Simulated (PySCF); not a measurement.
## Electronic structure of C$_{6}$H$_{18}$In$_{2}$Te$_{2}$ ((Me2In-mu-TeMe)2) in real space

Input

```
{"job": {"kind": "hnmr", "xc": "PBE", "basis": "x2c-SVPall-2c", "rel": "so"}, "charge": 0, "multiplicity": 1}
In     0.889460    -1.273180    -0.999610
C      0.676610    -3.459390    -0.660030
C      2.064610    -0.173860    -2.537570
Te    -1.842060    -0.242120    -1.090620
C     -1.218670     1.302410    -2.482590
In    -0.706440     1.293610     1.116360
C     -1.986240     0.825300     2.871620
C     -0.059080     3.259140     0.296130
Te     1.775640    -0.179190     1.556100
C      0.521280    -1.710570     2.459530
H      1.555190    -3.858690    -0.152960
H      0.596060    -3.937630    -1.635950
H     -0.214980    -3.701570    -0.081000
H      1.566000    -0.178160    -3.506930
H      2.263280     0.856510    -2.238600
H      3.018280    -0.692430    -2.639650
H     -0.229460     1.664960    -2.220060
H     -1.926550     2.122870    -2.443930
H     -1.198550     0.890930    -3.485530
H     -2.806300     1.542730     2.881720
H     -1.424610     0.931800     3.799650
H     -2.406000    -0.179470     2.818270
H     -0.863810     3.754170    -0.247430
H      0.215720     3.883420     1.146850
H      0.810440     3.163110    -0.355850
H      0.293750    -1.435150     3.483210
H      1.045990    -2.659440     2.448820
H     -0.409580    -1.810120     1.900040
```

Launched as:

```sh
OMP_NUM_THREADS=2 python heavy_run.py task.json out
```

Geometry: GFN2-xTB.

Computed with PBE/x2c-SVPall-2c, SCF density, gas phase, X2C (PySCF 2.14.0).

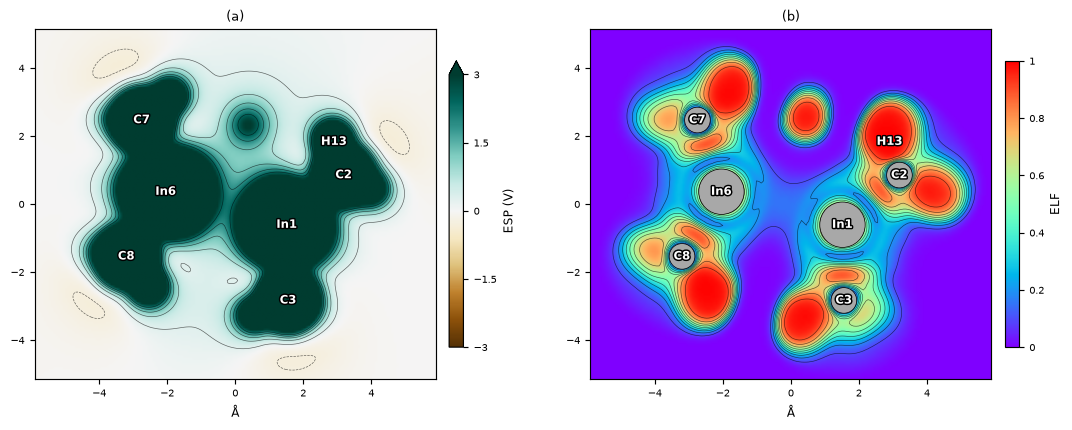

Figure 1. (a) electrostatic potential; (b) ELF on the plane of atoms C7, In6 and C8. Grey discs cover the atomic cores in the ELF map.

Describe what can be read from this map.

- The plane passes through In, C and H nuclei.
- C–In (2.22 Å): the ELF peaks at about 0.90 in the valence shell of C, 0.7 Å from its nucleus, and drops to about 0.15 between the two atoms.
- C–H (1.09 Å): the ELF climbs to about 1 towards the hydrogen, as it does in any bond to H: a covalent bond by its length.
- Outside the dense part of the molecule the potential is most negative (−0.3 V) near C7.

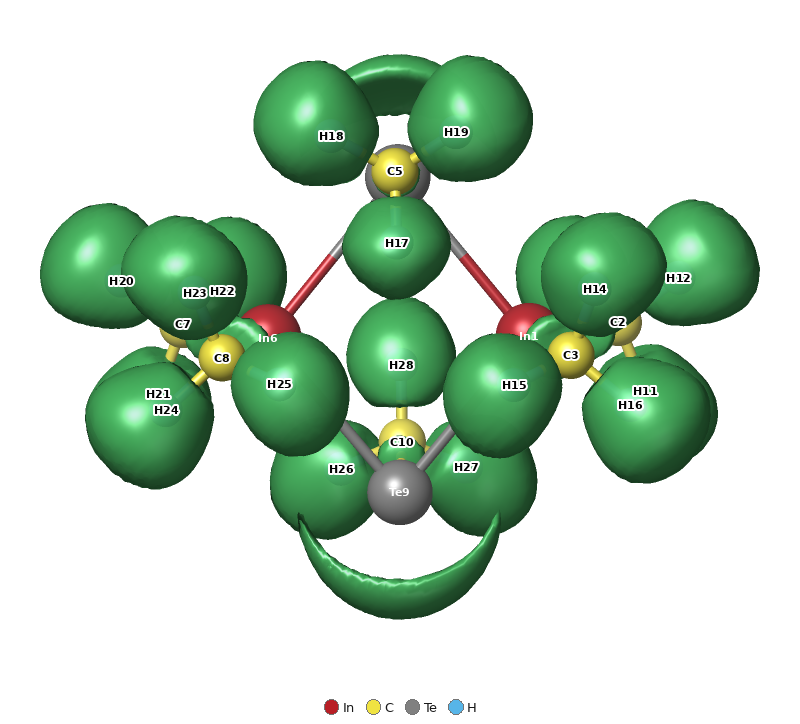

Figure 2. Isosurface of the ELF at 0.8 (green), seen from one side. Core shells and regions of very low density are left out.

Describe the localisation domains.

The surface consists of two regions between bonded C–Te atoms (shared pairs), 18 regions around hydrogen nuclei, four lobes of the valence shell of C pointing towards In (polar bonds) and two lobes on Te, pointing away from the bonds (lone pairs). Along the contacts the grid gives the following. C–Te (2.17 Å): the ELF peaks at about 0.90 between the atoms: a shared electron pair.

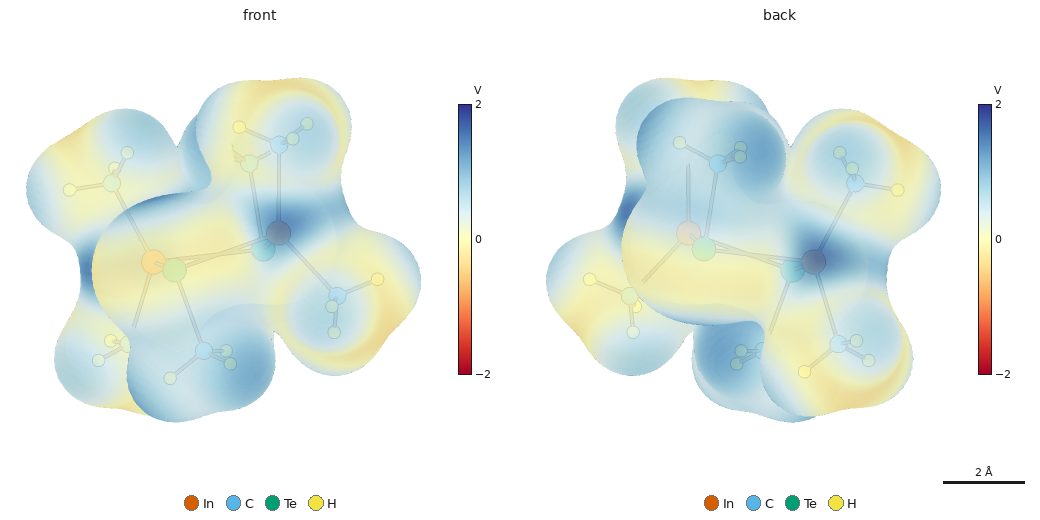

Figure 3. The molecular electrostatic potential painted on the density surface at 0.004 e/bohr³, seen from the front and from behind; the colour scale runs from red (negative) to blue (positive).

Which sites attract a positive test charge, and which a negative one?

A positive charge is drawn to the negative regions and a negative charge to the positive ones. The most negative region (about −0.3 V) lies over C2, C3, C7 and C8, the most positive (about +1.5 V, or +35 kcal/mol for a unit charge) over In1, Te4 and In6.

What dipole moment does the calculation give?

Its dipole moment is 0.41 D.

Timing: the PBE/x2c-SVPall-2c NMR shielding run behind this (28 atoms in its input) took 24 min of wall time on 2 threads of Arm Neoverse N1, with a peak memory of 3.5 GiB. The host was shared, so the time is rough.
